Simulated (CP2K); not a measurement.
Consider fluoroethylene carbonate at its PBE geometry (Å).

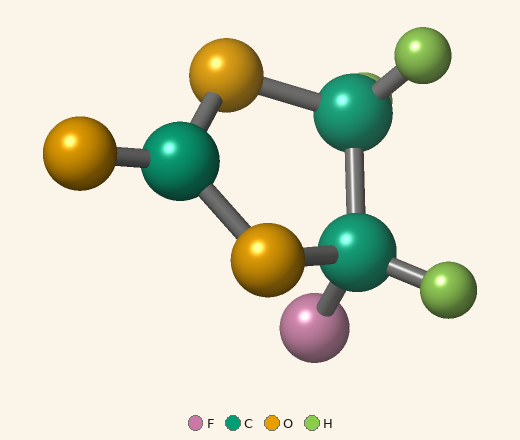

The molecule (fluorine pink, carbon teal, oxygen orange, hydrogen green).

```xyz
10

F    -1.1361    1.1750   -1.0606
C    -0.5812    0.7630    0.1607
C    -0.6248   -0.7568    0.2435
O     0.6367   -1.1413   -0.3488
C     1.4728   -0.0605   -0.3449
O     2.6130   -0.0669   -0.7068
O     0.8002    1.0635    0.1588
H    -1.0753    1.3224    0.9624
H    -1.4420   -1.1836   -0.3462
H    -0.6633   -1.1148    1.2820
```

Method: CP2K XAS_TDP, all-electron GAPW, PBEh(45%), aug-cc-pVDZ, TDA, GW2X-corrected core level, no relativity.

**Question.** Where do the F K-edge lines lie, and how strong are they?

Leading lines: F1 689.34 eV. The leading line of an atom is its first one with 35 % of the strongest within 2.5 eV of its lowest line over the strength cut. Core ionisation energies at this level: F1 692.71 eV.

The first six lines of each atom with a strength over 0.0015:

| atom | energy (eV) | states | strength, one atom | above the computed threshold |
| --- | --- | --- | --- | --- |
| F1 (bonded to C) | 689.34 | 1 | 0.0359 |  |
|  | 690.70 | 1 | 0.0020 |  |
|  | 691.08 | 1 | 0.0047 |  |
|  | 691.67 | 1 | 0.0020 |  |
|  | 691.80 | 1 | 0.0018 |  |
|  | 692.95 | 1 | 0.0034 | yes |

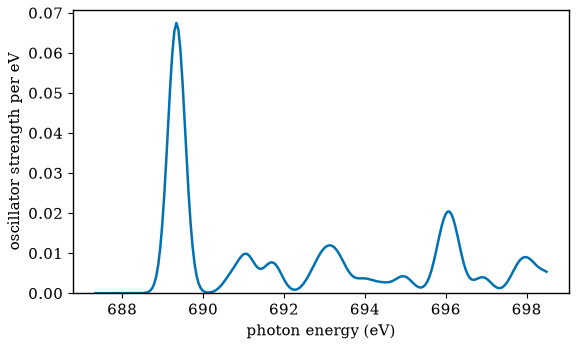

All atoms added, broadened by 0.5 eV.

Lines are vertical, at one geometry, with no vibrational structure. GW2X ionisation energies and lines can be off by 1 to 2 eV either way, and a good line position may hide errors that cancel. These values hold no scalar relativity, about 0.7 eV for F 1s. Rydberg lines, and the discretised continuum above threshold, depend on the basis and the box.

The run (CP2K, core-level spectrum, PBEh(45%), all-electron, C3H3FO3, 10 atoms, basis aug-cc-pVDZ) took 21 s on 2 threads of Arm Neoverse V2, shared host.

[Banner, clock and machine lines of the logs are left out without a mark of their own.]

[Logs are printed without paths, hosts, clocks, repeated set-up lines and the standing remarks that a program may print on its own settings, such as how far it seeks lower states.]

[Hosts, paths, dates, database ids (printed as entryN), source tags and the programs' standing remarks are cut or masked in the printed files.]
